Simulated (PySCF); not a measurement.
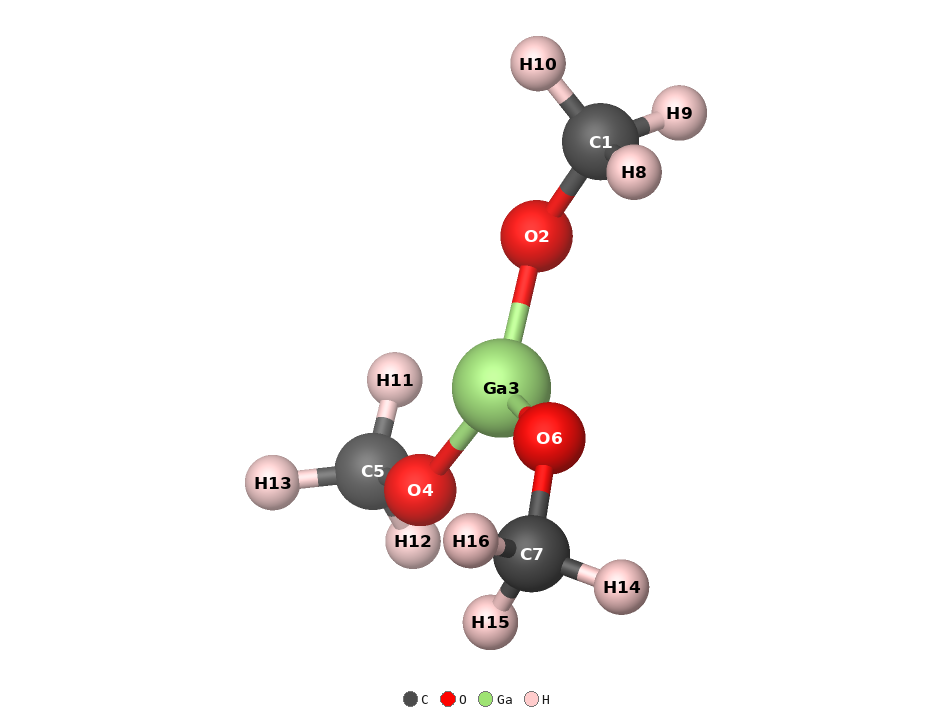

The computed structure is the end point of a GFN2-xTB optimisation. No frequency run is at hand to confirm it as a minimum. Electric field gradients from the ground-state density, B3LYP/pcJ-1 (pcSseg-1 on Ga) (PySCF 2.14.0), non-relativistic apart from any core potentials.

Give the largest field-gradient component, the quadrupole coupling constant and the asymmetry for 17O at O2 (Q = −25.6 mb), 69Ga at Ga3 (Q = 171 mb), 17O at O4 (Q = −25.6 mb), 17O at O6 (Q = −25.6 mb).

| atom | V_zz (a.u.) | e²qQ/h (MHz) | η |
| --- | --- | --- | --- |
| O2 | 1.772 | −10.66 | 0.31 |
| Ga3 | 2.191 | 88.0 | 0.01 |
| O4 | 1.778 | −10.70 | 0.30 |
| O6 | 1.774 | −10.67 | 0.30 |

The geometry is semi-empirical. Around Ga such bond lengths and angles can be off by a tenth of an ångström or more and by several degrees, and values that hang on the shape move with them.

Cost: the PySCF run behind this (16 atoms in its input) took 52 s of wall time on one thread (processor not recorded).
